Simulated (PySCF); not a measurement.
# Frequency calculation of CH₂BrCl

CH₂BrCl, SMILES ClCBr, computed with B3LYP/pcSseg-1 displacements along normal modes, gas phase (PySCF 2.14.0).

The input sets isotopic masses.

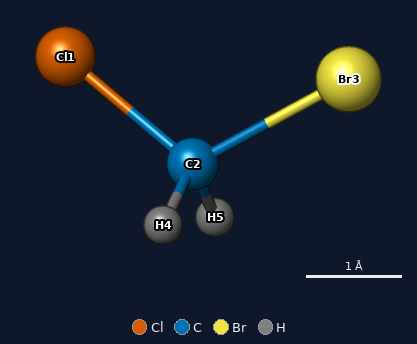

*The structure (ball-and-stick view, seen at a tilt; atoms are numbered from 1 in the order of the input).*

Bond lengths as drawn: Br–C 1.95 Å, C–Cl 1.79 Å and C–H 1.09 Å.

The input:
```
{"job": {"xc": "B3LYP", "basis": "pcSseg-1", "grid": 2, "temperatures": [350, 500], "kind": "vib", "mass_numbers": [35, 13, 79, 1, 1]}, "charge": 0, "multiplicity": 1}
Cl    -1.386725     1.030789    -0.047691
C     -0.050028    -0.157051    -0.008235
Br     1.724498     0.655525    -0.037930
H     -0.125696    -0.727937     0.913063
H     -0.127562    -0.789916    -0.887948
```

The first line tells a small driver script what to run in PySCF; the rest is the geometry in Å.

Run as:
```bash
OMP_NUM_THREADS=1 python <driver script> task.json out
```

What the program printed:
```
mode    cm-1    km/mol   phi_rrr   E(+)/cm-1  E(-)/cm-1
  1    223.71     0.26     -21.9      39.50      41.08
  2    576.43    37.57     161.5     109.82      98.20
  3    694.78    98.41     250.1     134.46     116.47
  4    845.75     3.12       0.0     154.24     154.45
  5   1148.05     0.00      -0.5     207.88     207.58
  6   1248.84    50.11      26.0     226.77     224.89
  7   1440.70     0.09    -119.1     255.33     263.96
  8   3116.15     3.00    1357.3     612.41     514.83
  9   3194.67     0.66      -0.8     577.99     578.06
```

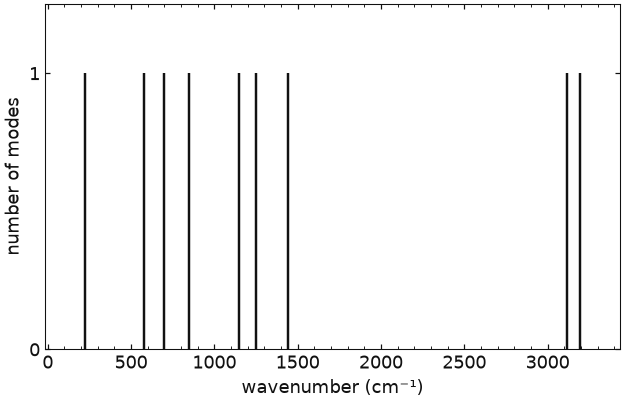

*Harmonic vibrational wavenumbers from the force constants; neighbouring modes closer than 14 cm⁻¹ are counted in one stick.*

9 modes from 224 to 3195 cm⁻¹, none imaginary.

Results in brief:

- outcome: converged
- wavenumbers, lowest and highest: 224 and 3195 cm⁻¹
- hardware: 1 CPU thread, shared host
- wall time: 68 s
- peak memory: 0.56 GiB

Hardware used: one thread of AMD EPYC 7R13. The machine was shared with other jobs.
